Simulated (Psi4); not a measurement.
# M06-L/def2-TZVPPD (core potential) run of AgBr (SMILES [Br][Ag])

What is the vertical ionisation energy of AgBr at M06-L/def2-TZVPPD (core potential)? 

Program for the calculation: Psi4 1.11.

1 further run of the same task is left out (it didn't finish).

## 1. The system as given

AgBr has 2 atoms, charge 0, and is taken as a singlet. SMILES: `[Br][Ag]`. Geometry: relaxed at PBE0-D4/def2-TZVP.

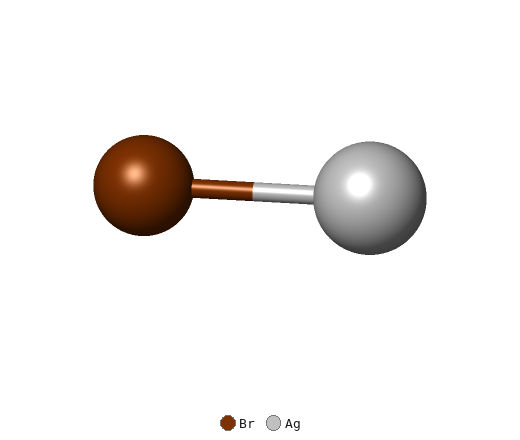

The structure, seen from a chosen angle (bromine brown, silver light grey).

## 2. Energy and gradient at M06-L/def2-TZVPPD (core potential)

The input, agbr.xyz:

```xyz
2
AgBr
Br     1.040000    -0.393400     0.519100
Ag    -1.010500     0.333200    -0.515000
```

The input, calc.py:

```python
import psi4

psi4.set_memory('1600 MB')
psi4.set_num_threads(1)
psi4.set_output_file('agbr.out', False)

with open('agbr.xyz') as f:
    atoms = ''.join(f.readlines()[2:])
molecule = psi4.geometry('0 1\n' + atoms + 'symmetry c1')

psi4.set_options({
    'basis': 'def2-TZVPPD',
    'reference': 'rks',
    'puream': True,
    'e_convergence': 1e-09,
    'd_convergence': 1e-08,
    'scf_type': 'pk',
    'dft_radial_points': 99,
    'dft_spherical_points': 590,
})

E, wfn = psi4.gradient('m06-l', return_wfn=True)
psi4.oeprop(wfn, 'LOWDIN_CHARGES', 'DIPOLE', 'QUADRUPOLE', title='M06-L')
print('gradient / Eh bohr^-1')
print(E.np.round(6))
print(f'energy = {wfn.energy():.10f} Eh')
```

The run is started by

```console
$ python calc.py
```

agbr.out:

```text
[...]
    !!!  WARNING: ECP capability is in beta. Please check occupations closely.  !!!
[...]
  Running in c1 symmetry.
[...]
  Nuclear repulsion =  146.096271453282725
[...]
  Multiplicity = 1
[...]
  Nalpha       = 27
  Nbeta        = 27
[...]
    Number of basis functions: 113
[...]
   @RKS iter   1: -2720.69514785513502   -1.29024e+00   1.49340e-02 DIIS/ADIIS
[...]
   @RKS iter  13: -2721.19638436329114   -5.91172e-12   3.70946e-09 DIIS
[...]
    Orbital Energies [Eh]
    ---------------------
    Doubly Occupied:
       1A   -482.066810     2A    -62.324421     3A    -56.030134
       4A    -56.027615     5A    -56.027615     6A     -8.647960
       7A     -6.418985     8A     -6.410464     9A     -6.410464
      10A     -3.680199    11A     -2.490213    12A     -2.488090
      13A     -2.488090    14A     -2.481827    15A     -2.481822
      16A     -2.290893    17A     -2.288513    18A     -2.288513
      19A     -0.674650    20A     -0.344157    21A     -0.324081
      22A     -0.324081    23A     -0.312815    24A     -0.312812
      25A     -0.251153    26A     -0.226435    27A     -0.226435
[...]
  @RKS Final Energy: -2721.19638436329114
   => Energetics <=
    Nuclear Repulsion Energy =            146.0962714532827249
    One-Electron Energy =               -4137.1485093586325092
    Two-Electron Energy =                1375.4493896595524802
    DFT Exchange-Correlation Energy =    -105.5935361174936133
    Empirical Dispersion Energy =           0.0000000000000000
    VV10 Nonlocal Energy =                  0.0000000000000000
    Total Energy =                      -2721.1963843632911448
[...]
  -Total Gradient:
     Atom            X                  Y                   Z
    ------   -----------------  -----------------  -----------------
       1        0.000000000644    -0.000000000117    -0.003189843614
       2       -0.000000000670     0.000000000125     0.003308867592
[...]
 Multipole Moments:
 ------------------------------------------------------------------------------------
     Multipole            Electronic (a.u.)      Nuclear  (a.u.)        Total (a.u.)
 ------------------------------------------------------------------------------------
 L = 1.  Multiply by 2.5417464519 to convert [e a0] to [Debye]
 Dipole X            :         -0.0000002           -0.0000000           -0.0000002
 Dipole Y            :          0.0000000           -0.0000000            0.0000000
 Dipole Z            :        -56.9726010           54.9240003           -2.0486006
 Magnitude           :                                                    2.0486006
 L = 2.  Multiply by 1.3450342976 to convert [e a0^2] to [Debye ang]
 Quadrupole XX       :        -28.1884478            0.0000000          -28.1884478
 Quadrupole XY       :          0.0000000            0.0000000            0.0000000
[...]
```

On the terminal:

```text
gradient / Eh bohr^-1
[[ 0.       -0.       -0.00319 ]
 [-0.        0.        0.003309]]
energy = -2721.1963843633 Eh
```

Wall time 41 s (1 thread of Intel Xeon Platinum 8259CL at 2.50GHz (Skylake/Cascade Lake), shared host); peak memory 0.69 GiB.

## 3. The doublet cation at the same level

The input, calc.py:

```python
import psi4

psi4.set_memory(1600000000)
psi4.set_num_threads(1)
psi4.set_output_file('output.dat', False)

m = psi4.geometry("""
1 2
Br
Ag 1 2.408705
symmetry c1
no_reorient
no_com
""")

psi4.set_options({
    'basis': 'def2-TZVPPD',
    'reference': 'uks',
    'puream': True,
    'e_convergence': 1e-09,
    'd_convergence': 1e-08,
    'scf_type': 'pk',
    'dft_radial_points': 99,
    'dft_spherical_points': 590,
    'maxiter': 100,
})

e_tot, wfn = psi4.gradient("m06-l", return_wfn=True)
psi4.oeprop(wfn, "DIPOLE", "MAYER_INDICES", "MULLIKEN_CHARGES", title="M06-L")
print('gradient / Eh bohr^-1')
print(e_tot.np.round(6))
print(f'energy = {wfn.energy():.10f} Eh')
for k, v in sorted(psi4.core.scalar_variables().items()):
    print(f'{k:45s} {v:18.10f}')
```

The run is started by

```console
$ python calc.py
```

output.dat, cut to the lines that bear on the results:

```text
[...]
    !!!  WARNING: ECP capability is in beta. Please check occupations closely.  !!!
[...]
  Running in c1 symmetry.
[...]
  Nuclear repulsion =  146.096282066732982
[...]
  Multiplicity = 2
[...]
  Nalpha       = 27
  Nbeta        = 26
[...]
    Number of basis functions: 113
[...]
   @UKS iter   1: -2720.18227778145820   -7.71452e-01   1.54207e-02 ADIIS/DIIS
[...]
   @UKS iter  59: -2720.85590524379313    4.13820e-11   7.36757e-09 DIIS
[...]
   @S^2 Observed:                7.554300907E-01
[...]
  @UKS Final Energy: -2720.85590524379313
   => Energetics <=
    Nuclear Repulsion Energy =            146.0962820667329822
    One-Electron Energy =               -4121.8808425877377886
    Two-Electron Energy =                1360.2838292224018915
    DFT Exchange-Correlation Energy =    -105.3551739451901454
    Empirical Dispersion Energy =           0.0000000000000000
    VV10 Nonlocal Energy =                  0.0000000000000000
    Total Energy =                      -2720.8559052437931314
[...]
  -Total Gradient:
     Atom            X                  Y                   Z
    ------   -----------------  -----------------  -----------------
       1        0.000000000017     0.000000000019     0.016171309944
       2       -0.000000000018    -0.000000000016    -0.016129404705
[...]
 Multipole Moments:
 ------------------------------------------------------------------------------------
     Multipole            Electronic (a.u.)      Nuclear  (a.u.)        Total (a.u.)
 ------------------------------------------------------------------------------------
 L = 1.  Multiply by 2.5417464519 to convert [e a0] to [Debye]
 Dipole X            :          0.0000000            0.0000000            0.0000000
 Dipole Y            :          0.0000000            0.0000000            0.0000000
 Dipole Z            :         55.8609277          -54.9239964            0.9369313
 Magnitude           :                                                    0.9369313
[...]
  Mulliken Charges: (a.u.)
   Center  Symbol    Alpha    Beta     Spin     Total
       1    BR    17.77900 16.83809  0.94091  0.38291
       2    AG     9.22100  9.16191  0.05909  0.61709
   Total alpha = 27.00000, Total beta = 26.00000, Total charge =  1.00000
  Mayer Bond Indices:
  Total Bond Index:
  Irrep: 1 Size: 2 x 2
                 1                   2
[...]
```

The script printed:

```text
gradient / Eh bohr^-1
[[ 0.        0.        0.016171]
 [-0.       -0.       -0.016129]]
energy = -2720.8559052438 Eh
CURRENT ENERGY                                  -2720.8559052438
CURRENT REFERENCE ENERGY                        -2720.8559052438
DD SOLVATION ENERGY                                 0.0000000000
DFT FUNCTIONAL TOTAL ENERGY                     -2720.8559052438
DFT TOTAL ENERGY                                -2720.8559052438
DFT VV10 ENERGY                                     0.0000000000
DFT XC ENERGY                                    -105.3551739452
GRID ELECTRONS ALPHA                               26.9999992716
GRID ELECTRONS BETA                                25.9999992867
GRID ELECTRONS TOTAL                               52.9999985583
NUCLEAR REPULSION ENERGY                          146.0962820667
ONE-ELECTRON ENERGY                             -4121.8808425877
PCM POLARIZATION ENERGY                             0.0000000000
PE ENERGY                                           0.0000000000
SCF ITERATION ENERGY                            -2720.8559052438
SCF ITERATIONS                                     59.0000000000
SCF TOTAL ENERGY                                -2720.8559052438
TWO-ELECTRON ENERGY                              1360.2838292224
XC GRID RADIAL POINTS                              99.0000000000
XC GRID SPHERICAL POINTS                          590.0000000000
XC GRID TOTAL POINTS                           111028.0000000000
```

It took 2.1 min on 1 thread of Intel Xeon Platinum 8259CL at 2.50GHz (Skylake/Cascade Lake), shared host; peak memory 0.69 GiB.

## 4. Outcome

Level: M06-L/def2-TZVPPD (core potential).

| quantity | value |
| --- | --- |
| singlet AgBr: total energy | -2721.19638 Eh |
| singlet AgBr: dipole moment | 5.21 D |
| singlet AgBr: HOMO energy | -6.16 eV |
| singlet AgBr: LUMO energy | -3.30 eV |
| singlet AgBr: HOMO–LUMO gap | 2.86 eV |
| singlet AgBr: largest force on an atom | 0.170 eV/Å |
| doublet cation: total energy | -2720.85591 Eh |
| doublet cation: HOMO energy (highest over α and β) | -13.22 eV |
| doublet cation: LUMO energy (lowest over α and β) | -12.55 eV |
| doublet cation: ⟨S²⟩ | 0.755 |
| doublet cation: largest force on an atom | 0.832 eV/Å |
| vertical ionisation energy (to the doublet cation) | 9.265 eV |

Removing an electron at fixed nuclei costs 9.26 eV (894 kJ/mol). The negative HOMO energy of the first species, 6.16 eV, lies 3.10 eV below that difference.
